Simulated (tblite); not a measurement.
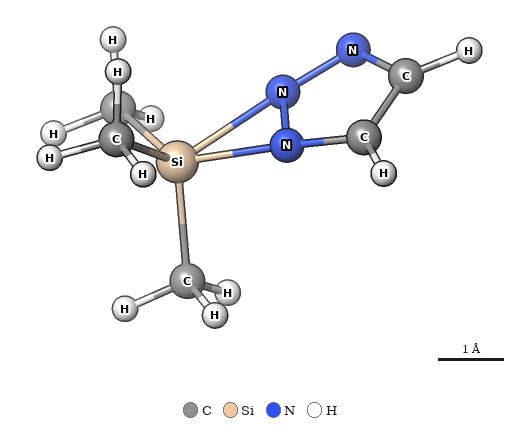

**Figure 1.** The structure as given in the input (ball-and-stick view, seen at a tilt). Bond lengths as drawn: C–C 1.39 Å, C–H 1.07 to 1.09 Å, C–N 1.33 to 1.34 Å, C–Si 1.90 to 1.91 Å, N–N 1.29 to 1.33 Å and N–Si 1.86 to 2.01 Å.

**Saddle-point search of C$_{5}$H$_{11}$N$_{3}$Si**

The run: saddle-point search of C$_{5}$H$_{11}$N$_{3}$Si (1-(trimethylsilyl)-1h-1,2,3-triazole). Method and program: GFN2-xTB saddle search (eigenvector following) and harmonic vibrations, gas phase (tblite 0.8.0).

Input file:
```
{"job": {"xc": "GFN2-xTB", "basis": "xTB", "kind": "saddle"}, "charge": 0, "multiplicity": 1}
C     -1.373579     1.395277    -1.264756
Si    -0.648082     0.040453    -0.128905
C     -1.012402    -1.661601    -0.893745
C     -1.400983     0.235574     1.606919
N      1.096425    -0.306437     0.409288
C      2.308266    -0.623034     0.855709
C      3.164347     0.289078     0.252072
N      2.443159     1.106359    -0.520850
N      1.215112     0.732068    -0.411908
H     -0.960169     1.335514    -2.267174
H     -1.153880     2.390005    -0.888565
H     -2.452190     1.303016    -1.345333
H     -2.072580    -1.774088    -1.087807
H     -0.705315    -2.469849    -0.237291
H     -0.491083    -1.788834    -1.836927
H     -2.483295     0.251807     1.555537
H     -1.108897    -0.578226     2.263480
H     -1.080898     1.162562     2.071785
H      2.489774    -1.429668     1.533994
H      4.226271     0.390024     0.334476
```

The first line tells a small driver script what to run in tblite; the rest is the geometry in Å.

Run as:
```bash
OMP_NUM_THREADS=1 python <driver script> task.json out
```

The program's output:
```
step      E/eV     max force
  0    -728.33404   0.0302
  1    -728.33699   0.0981
  2    -728.33621   0.0400
  3    -728.33773   0.0311
  4    -728.33953   0.1069
  5    -728.33830   0.0160
  6    -728.33939   0.0161
  7    -728.34057   0.0355
  8    -728.34192   0.0400
  9    -728.34347   0.0418
 10    -728.34520   0.0427
 11    -728.34705   0.0314
 12    -728.35017   0.0474
 13    -728.35369   0.0526
 14    -728.35690   0.0700
 15    -728.36029   0.0706
 16    -728.36364   0.0592
 17    -728.36830   0.1019
 18    -728.37298   0.1306
 19    -728.37862   0.1290
 20    -728.38767   0.2704
 21    -728.38215   0.0832
 22    -728.38671   0.0787
 23    -728.39280   0.1072
 24    -728.39983   0.1548
 25    -728.40602   0.1667
 26    -728.41163   0.1102
 27    -728.41716   0.1863
 28    -728.42091   0.1466
 29    -728.42077   0.2074
 30    -728.42156   0.2337
 31    -728.42454   0.0158
 32    -728.42458   0.0037
lowest wavenumbers (cm-1): -134.0 68.9 72.5 96.4 110.1 132.0
```

Trajectory as extended XYZ (Å, eV, eV/Å), 12 frames, from step=0 to step=32:
```
20
Properties=species:S:1:pos:R:3:forces:R:3 step=0 energy=-728.33404
C    -1.3736    1.3953   -1.2648    0.0000  -0.0110   0.0090
Si   -0.6481    0.0405   -0.1289    0.0040  -0.0090   0.0070
C    -1.0124   -1.6616   -0.8937   -0.0090  -0.0010  -0.0040
C    -1.4010    0.2356    1.6069   -0.0110   0.0020   0.0010
N     1.0964   -0.3064    0.4093    0.0150   0.0110  -0.0100
C     2.3083   -0.6230    0.8557   -0.0090   0.0110  -0.0120
C     3.1643    0.2891    0.2521    0.0180  -0.0060   0.0090
N     2.4432    1.1064   -0.5208    0.0200   0.0060  -0.0090
N     1.2151    0.7321   -0.4119    0.0200   0.0150  -0.0170
H    -0.9602    1.3355   -2.2672   -0.0060  -0.0050   0.0070
H    -1.1539    2.3900   -0.8886   -0.0050  -0.0090   0.0050
H    -2.4522    1.3030   -1.3453    0.0010  -0.0100   0.0080
H    -2.0726   -1.7741   -1.0878   -0.0050  -0.0140  -0.0220
H    -0.7053   -2.4698   -0.2373   -0.0130  -0.0090  -0.0140
H    -0.4911   -1.7888   -1.8369   -0.0030   0.0080   0.0000
H    -2.4833    0.2518    1.5555   -0.0120   0.0140   0.0220
H    -1.1089   -0.5782    2.2635   -0.0200   0.0090   0.0120
H    -1.0809    1.1626    2.0718   -0.0040   0.0020  -0.0070
H     2.4898   -1.4297    1.5340    0.0060  -0.0010   0.0070
H     4.2263    0.3900    0.3345    0.0130  -0.0030   0.0080
20
Properties=species:S:1:pos:R:3:forces:R:3 step=2 energy=-728.33621
C    -1.3818    1.3868   -1.2576    0.0000  -0.0040   0.0050
Si   -0.6445    0.0331   -0.1286    0.0040  -0.0050   0.0030
C    -1.0157   -1.6618   -0.9064    0.0070   0.0170   0.0070
C    -1.3933    0.2441    1.6081    0.0010  -0.0050  -0.0050
N     1.1032   -0.3234    0.4041    0.0010   0.0050  -0.0080
C     2.3144   -0.6215    0.8638   -0.0020   0.0050  -0.0020
C     3.1657    0.2953    0.2600    0.0100  -0.0020   0.0040
N     2.4419    1.0987   -0.5250    0.0130   0.0020  -0.0070
N     1.2173    0.7100   -0.4244    0.0040   0.0020  -0.0110
H    -0.9735    1.3324   -2.2622   -0.0040  -0.0010   0.0030
H    -1.1692    2.3823   -0.8799   -0.0020  -0.0040   0.0030
H    -2.4600    1.2854   -1.3327   -0.0010  -0.0040   0.0050
H    -2.0731   -1.7638   -1.1158   -0.0350  -0.0070  -0.0180
H    -0.7247   -2.4790   -0.2552    0.0010  -0.0220   0.0120
H    -0.4842   -1.7850   -1.8436    0.0130   0.0060  -0.0210
H    -2.4746    0.2908    1.5572   -0.0180   0.0070   0.0090
H    -1.1252   -0.5745    2.2683   -0.0070  -0.0020   0.0080
H    -1.0489    1.1635    2.0703    0.0040   0.0110   0.0000
H     2.5005   -1.4211    1.5494    0.0020   0.0030   0.0060
H     4.2259    0.4076    0.3504    0.0090   0.0000   0.0050
20
Properties=species:S:1:pos:R:3:forces:R:3 step=5 energy=-728.33830
C    -1.3910    1.3813   -1.2483    0.0000   0.0000   0.0020
Si   -0.6426    0.0238   -0.1314   -0.0010  -0.0010   0.0000
C    -1.0223   -1.6634   -0.9209   -0.0070  -0.0080  -0.0050
C    -1.3775    0.2476    1.6106   -0.0050   0.0010   0.0040
N     1.1085   -0.3448    0.3879   -0.0040   0.0000  -0.0060
C     2.3157   -0.6131    0.8755    0.0020   0.0040   0.0050
C     3.1630    0.3068    0.2707    0.0040   0.0000   0.0020
N     2.4402    1.0855   -0.5398    0.0050  -0.0040  -0.0070
N     1.2207    0.6764   -0.4561   -0.0030  -0.0060  -0.0100
H    -0.9917    1.3321   -2.2567   -0.0020   0.0010   0.0020
H    -1.1804    2.3764   -0.8686    0.0010   0.0000   0.0020
H    -2.4694    1.2750   -1.3141    0.0000   0.0010   0.0030
H    -2.0736   -1.7422   -1.1742    0.0160   0.0000   0.0000
H    -0.7758   -2.4883   -0.2595   -0.0050   0.0070  -0.0110
H    -0.4553   -1.7965   -1.8370   -0.0060   0.0000   0.0090
H    -2.4579    0.3279    1.5672    0.0070   0.0000   0.0030
H    -1.1309   -0.5791    2.2695   -0.0030   0.0030  -0.0010
H    -1.0027    1.1566    2.0714   -0.0020  -0.0080  -0.0020
H     2.5031   -1.3986    1.5769   -0.0010   0.0070   0.0080
H     4.2199    0.4364    0.3768    0.0030   0.0010   0.0020
20
Properties=species:S:1:pos:R:3:forces:R:3 step=8 energy=-728.34192
C    -1.3934    1.3934   -1.2293    0.0020   0.0020   0.0030
Si   -0.6433    0.0269   -0.1247    0.0010  -0.0020   0.0000
C    -1.0035   -1.6570   -0.9276   -0.0020   0.0010  -0.0030
C    -1.3959    0.2381    1.6130    0.0010  -0.0020   0.0000
N     1.1064   -0.3357    0.4056    0.0070   0.0190  -0.0200
C     2.3133   -0.5864    0.9033    0.0080   0.0190  -0.0050
C     3.1664    0.2898    0.2430   -0.0130  -0.0010   0.0000
N     2.4470    1.0280   -0.6082   -0.0030  -0.0370   0.0150
N     1.2243    0.6342   -0.4973    0.0030  -0.0260   0.0030
H    -0.9982    1.3501   -2.2396   -0.0010   0.0030   0.0020
H    -1.1809    2.3860   -0.8441    0.0030   0.0010   0.0040
H    -2.4722    1.2888   -1.2908    0.0010   0.0030   0.0050
H    -2.0478   -1.7363   -1.2059   -0.0010   0.0010  -0.0020
H    -0.7724   -2.4827   -0.2623   -0.0020  -0.0010  -0.0030
H    -0.4142   -1.7875   -1.8294   -0.0020   0.0010  -0.0020
H    -2.4752    0.3257    1.5589    0.0010  -0.0020   0.0010
H    -1.1618   -0.5952    2.2681    0.0010  -0.0030  -0.0010
H    -1.0214    1.1408    2.0860    0.0010  -0.0030   0.0000
H     2.4975   -1.3347    1.6458   -0.0040   0.0250   0.0010
H     4.2254    0.4138    0.3355   -0.0020   0.0030   0.0040
20
Properties=species:S:1:pos:R:3:forces:R:3 step=11 energy=-728.34705
C    -1.3920    1.4071   -1.2126    0.0030   0.0030   0.0030
Si   -0.6436    0.0302   -0.1201    0.0010  -0.0020  -0.0010
C    -0.9884   -1.6506   -0.9336   -0.0020   0.0000  -0.0030
C    -1.4121    0.2276    1.6137    0.0010  -0.0030   0.0000
N     1.1041   -0.3277    0.4219    0.0050   0.0090  -0.0160
C     2.3106   -0.5584    0.9298    0.0040   0.0170  -0.0010
C     3.1679    0.2727    0.2188   -0.0100   0.0010  -0.0010
N     2.4512    0.9673   -0.6702   -0.0010  -0.0310   0.0050
N     1.2264    0.5883   -0.5349    0.0030  -0.0260  -0.0040
H    -0.9980    1.3715   -2.2236   -0.0010   0.0040   0.0030
H    -1.1792    2.3965   -0.8196    0.0050   0.0010   0.0050
H    -2.4710    1.3039   -1.2733    0.0020   0.0050   0.0060
H    -2.0300   -1.7346   -1.2203   -0.0020   0.0020  -0.0020
H    -0.7583   -2.4771   -0.2692   -0.0030   0.0000  -0.0040
H    -0.3908   -1.7742   -1.8307   -0.0030   0.0000  -0.0030
H    -2.4916    0.3081    1.5514    0.0020  -0.0030   0.0010
H    -1.1776   -0.6066    2.2674    0.0020  -0.0040  -0.0010
H    -1.0483    1.1311    2.0942    0.0010  -0.0040   0.0000
H     2.4921   -1.2669    1.7107   -0.0040   0.0260   0.0080
H     4.2284    0.3920    0.3001   -0.0020   0.0060   0.0050
20
Properties=species:S:1:pos:R:3:forces:R:3 step=14 energy=-728.35690
C    -1.3842    1.4250   -1.1914    0.0050   0.0040   0.0040
Si   -0.6426    0.0295   -0.1184    0.0020  -0.0030  -0.0010
C    -0.9795   -1.6454   -0.9440   -0.0050  -0.0010  -0.0040
C    -1.4249    0.2121    1.6130    0.0010  -0.0030  -0.0010
N     1.1026   -0.3304    0.4332    0.0120   0.0280  -0.0410
C     2.3066   -0.5169    0.9641    0.0180   0.0300  -0.0110
C     3.1659    0.2612    0.1964   -0.0230  -0.0010   0.0030
N     2.4520    0.8867   -0.7452   -0.0090  -0.0600   0.0350
N     1.2282    0.5124   -0.5895    0.0010  -0.0430   0.0090
H    -0.9925    1.4003   -2.2035    0.0000   0.0040   0.0040
H    -1.1674    2.4085   -0.7859    0.0070   0.0000   0.0060
H    -2.4638    1.3274   -1.2504    0.0030   0.0070   0.0070
H    -2.0200   -1.7313   -1.2337   -0.0040   0.0020  -0.0020
H    -0.7490   -2.4743   -0.2827   -0.0040  -0.0010  -0.0050
H    -0.3783   -1.7622   -1.8394   -0.0050   0.0000  -0.0040
H    -2.5047    0.2850    1.5440    0.0030  -0.0040   0.0010
H    -1.1890   -0.6236    2.2646    0.0020  -0.0050  -0.0020
H    -1.0718    1.1159    2.1012    0.0010  -0.0070  -0.0010
H     2.4862   -1.1666    1.7957   -0.0040   0.0430  -0.0050
H     4.2262    0.3865    0.2716   -0.0030   0.0080   0.0070
20
Properties=species:S:1:pos:R:3:forces:R:3 step=17 energy=-728.36830
C    -1.3728    1.4489   -1.1655    0.0090   0.0040   0.0050
Si   -0.6415    0.0313   -0.1151    0.0010  -0.0060   0.0010
C    -0.9653   -1.6391   -0.9518   -0.0090  -0.0040  -0.0050
C    -1.4475    0.1918    1.6099    0.0010  -0.0010  -0.0010
N     1.1015   -0.3260    0.4580    0.0170   0.0310  -0.0540
C     2.3080   -0.4662    0.9972    0.0120   0.0380  -0.0290
C     3.1642    0.2427    0.1610   -0.0390   0.0050  -0.0070
N     2.4455    0.7884   -0.8263   -0.0010  -0.0740   0.0700
N     1.2229    0.4278   -0.6335    0.0150  -0.0550   0.0370
H    -0.9861    1.4357   -2.1797    0.0030   0.0040   0.0040
H    -1.1472    2.4246   -0.7460    0.0110  -0.0010   0.0060
H    -2.4535    1.3615   -1.2203    0.0060   0.0080   0.0070
H    -1.9985   -1.7209   -1.2671   -0.0040   0.0010   0.0010
H    -0.7556   -2.4683   -0.2841   -0.0060  -0.0010  -0.0080
H    -0.3415   -1.7588   -1.8313   -0.0110  -0.0010  -0.0030
H    -2.5278    0.2467    1.5282    0.0070  -0.0040   0.0010
H    -1.2060   -0.6436    2.2599    0.0030  -0.0050  -0.0020
H    -1.1170    1.0987    2.1088    0.0020  -0.0090  -0.0020
H     2.4926   -1.0437    1.8802   -0.0090   0.0560  -0.0280
H     4.2256    0.3687    0.2175   -0.0050   0.0140   0.0080
20
Properties=species:S:1:pos:R:3:forces:R:3 step=20 energy=-728.38767
C    -1.3206    1.4826   -1.1324   -0.0030   0.0140   0.0170
Si   -0.6337    0.0106   -0.1268   -0.0110  -0.0200   0.0150
C    -0.9977   -1.6484   -0.9671   -0.0150  -0.0120   0.0000
C    -1.4518    0.1522    1.5967   -0.0090   0.0020   0.0230
N     1.1078   -0.3762    0.4575    0.0480  -0.0230   0.0690
C     2.3096   -0.3899    1.0348   -0.1710   0.0190  -0.0970
C     3.1469    0.2710    0.1452   -0.1110   0.0690  -0.1360
N     2.4200    0.6793   -0.9054    0.1140  -0.0540   0.0990
N     1.2143    0.2714   -0.7035    0.2010  -0.0720   0.1660
H    -0.9531    1.4751   -2.1537    0.0010   0.0080   0.0030
H    -1.0419    2.4374   -0.6938    0.0010  -0.0340  -0.0130
H    -2.4061    1.4478   -1.1678    0.0480   0.0030   0.0110
H    -2.0305   -1.6972   -1.2916    0.0060   0.0010   0.0050
H    -0.8239   -2.4815   -0.2931   -0.0080   0.0160  -0.0190
H    -0.3686   -1.7925   -1.8387   -0.0180  -0.0010  -0.0040
H    -2.5341    0.1366    1.5102    0.0350   0.0000   0.0060
H    -1.1612   -0.6567    2.2618   -0.0080   0.0190  -0.0210
H    -1.1833    1.0872    2.0827   -0.0010  -0.0300  -0.0050
H     2.5067   -0.8603    1.9790   -0.0530   0.0720  -0.1040
H     4.2012    0.4515    0.2060   -0.0450   0.0230  -0.0160
20
Properties=species:S:1:pos:R:3:forces:R:3 step=23 energy=-728.39280
C    -1.3087    1.4886   -1.1277    0.0120   0.0010   0.0050
Si   -0.6312    0.0097   -0.1271   -0.0050  -0.0090   0.0010
C    -0.9972   -1.6476   -0.9686   -0.0170  -0.0100  -0.0160
C    -1.4609    0.1485    1.5921    0.0020   0.0010   0.0010
N     1.1084   -0.3766    0.4816    0.0330   0.0060  -0.0110
C     2.3113   -0.3674    1.0479   -0.0430   0.0210  -0.0450
C     3.1442    0.2647    0.1309   -0.0560   0.0230  -0.0390
N     2.4133    0.6361   -0.9262    0.0270  -0.0440   0.0770
N     1.2100    0.2326   -0.7004    0.0710  -0.0410   0.0690
H    -0.9095    1.5105   -2.1367    0.0040  -0.0010   0.0020
H    -1.0637    2.4381   -0.6605    0.0110  -0.0070   0.0000
H    -2.3906    1.4343   -1.1981    0.0100   0.0070   0.0070
H    -2.0437   -1.7175   -1.2415    0.0110   0.0000   0.0070
H    -0.7698   -2.4832   -0.3146   -0.0100   0.0040  -0.0140
H    -0.4098   -1.7666   -1.8732   -0.0240  -0.0010   0.0120
H    -2.5418    0.1581    1.4963    0.0090   0.0000   0.0010
H    -1.1951   -0.6758    2.2472    0.0020  -0.0040  -0.0040
H    -1.1765    1.0689    2.0950    0.0070  -0.0090  -0.0010
H     2.5131   -0.8027    2.0062   -0.0220   0.0430  -0.0560
H     4.1983    0.4472    0.1772   -0.0210   0.0200   0.0030
20
Properties=species:S:1:pos:R:3:forces:R:3 step=26 energy=-728.41163
C    -1.2374    1.4930   -1.1180   -0.0030   0.0050   0.0100
Si   -0.6192   -0.0304   -0.1460   -0.0130  -0.0060  -0.0050
C    -1.0583   -1.6710   -0.9839   -0.0120  -0.0010  -0.0190
C    -1.4331    0.1172    1.5813   -0.0120   0.0090   0.0240
N     1.1162   -0.4586    0.4694    0.0790  -0.0070   0.0460
C     2.2941   -0.3092    1.0689   -0.0720  -0.0020  -0.0330
C     3.1029    0.3461    0.1473   -0.0420   0.0140  -0.0290
N     2.3782    0.6027   -0.9457   -0.0120  -0.0150   0.0100
N     1.2072    0.1024   -0.7392    0.1080   0.0060   0.0210
H    -0.8559    1.5042   -2.1339    0.0020   0.0000  -0.0040
H    -0.9288    2.4215   -0.6451    0.0050  -0.0140  -0.0060
H    -2.3219    1.5018   -1.1676    0.0200   0.0030   0.0050
H    -2.1198   -1.7132   -1.2001    0.0220   0.0020   0.0080
H    -0.8173   -2.5176   -0.3498   -0.0080   0.0030  -0.0090
H    -0.5236   -1.7952   -1.9197   -0.0220   0.0040   0.0180
H    -2.5144    0.1709    1.4920    0.0450   0.0000   0.0090
H    -1.1962   -0.7308    2.2187   -0.0080   0.0250  -0.0150
H    -1.1088    1.0165    2.1005   -0.0080  -0.0380  -0.0160
H     2.4997   -0.6716    2.0548   -0.0150   0.0080  -0.0130
H     4.1365    0.6213    0.2158   -0.0560   0.0040  -0.0030
20
Properties=species:S:1:pos:R:3:forces:R:3 step=29 energy=-728.42077
C    -1.1422    1.4814   -1.1175    0.0150  -0.0620   0.0240
Si   -0.5996   -0.0850   -0.1678   -0.0200  -0.0210  -0.0190
C    -1.1402   -1.6936   -1.0077   -0.0320  -0.0160  -0.0750
C    -1.3716    0.0857    1.5778    0.0450  -0.0460  -0.1000
N     1.1254   -0.5661    0.4415    0.1450   0.0340   0.0760
C     2.2477   -0.2574    1.0900   -0.1080  -0.0200  -0.0780
C     3.0260    0.4562    0.1858   -0.0780  -0.0100  -0.0640
N     2.3325    0.5948   -0.9491   -0.0190  -0.0350   0.0480
N     1.2157   -0.0325   -0.7862    0.1900   0.0520   0.0650
H    -0.7898    1.4695   -2.1421    0.0260  -0.0120  -0.0610
H    -0.7529    2.3810   -0.6543    0.0330   0.0600   0.0420
H    -2.2212    1.5691   -1.1372   -0.0750   0.0040   0.0090
H    -2.2206   -1.7002   -1.1288    0.1220  -0.0110   0.0150
H    -0.8672   -2.5640   -0.4189   -0.0220   0.0380  -0.0350
H    -0.6947   -1.8048   -1.9939   -0.0520   0.0190   0.1190
H    -2.4476    0.1633    1.5168   -0.1540   0.0190  -0.0240
H    -1.1411   -0.7640    2.2081    0.0350  -0.1010   0.0510
H    -1.0156    0.9714    2.0875    0.0640   0.1370   0.0650
H     2.4403   -0.5580    2.0998   -0.0200   0.0010  -0.0380
H     4.0169    0.8535    0.2960   -0.0960  -0.0300  -0.0210
20
Properties=species:S:1:pos:R:3:forces:R:3 step=32 energy=-728.42458
C    -1.1337    1.4780   -1.1168   -0.0010   0.0020   0.0010
Si   -0.5989   -0.0918   -0.1697    0.0000   0.0000   0.0000
C    -1.1349   -1.6995   -1.0101    0.0000  -0.0010   0.0000
C    -1.3742    0.0843    1.5739   -0.0010   0.0000   0.0020
N     1.1255   -0.5726    0.4437    0.0010   0.0000   0.0000
C     2.2381   -0.2491    1.0939    0.0000   0.0000   0.0000
C     3.0124    0.4681    0.1896    0.0000   0.0000   0.0000
N     2.3257    0.5939   -0.9479    0.0000   0.0000   0.0000
N     1.2174   -0.0437   -0.7865    0.0010   0.0000   0.0000
H    -0.8289    1.4392   -2.1579    0.0000   0.0000   0.0000
H    -0.6895    2.3704   -0.6842   -0.0010  -0.0020  -0.0010
H    -2.2109    1.6046   -1.0870    0.0020   0.0000   0.0000
H    -2.2146   -1.7287   -1.0957    0.0010   0.0000   0.0000
H    -0.8254   -2.5712   -0.4443    0.0000   0.0010  -0.0010
H    -0.7203   -1.7865   -2.0079   -0.0010   0.0000   0.0010
H    -2.4484    0.2217    1.5073    0.0030   0.0000   0.0010
H    -1.1913   -0.7928    2.1880   -0.0010   0.0030  -0.0020
H    -0.9718    0.9431    2.1051   -0.0010  -0.0030  -0.0010
H     2.4282   -0.5444    2.1047    0.0000   0.0000   0.0000
H     3.9954    0.8770    0.3018   -0.0010   0.0000   0.0000
```

Key numbers:

| quantity | value |
| --- | --- |
| outcome | converged |
| total energy | −728.4246 eV |
| point group | C1 |
| hardware | 1 CPU thread, shared host |
| wall time | 16 s |
| peak memory | 0.2 GiB |

Hardware used: one thread of Arm Neoverse N1. The machine was shared with other jobs.
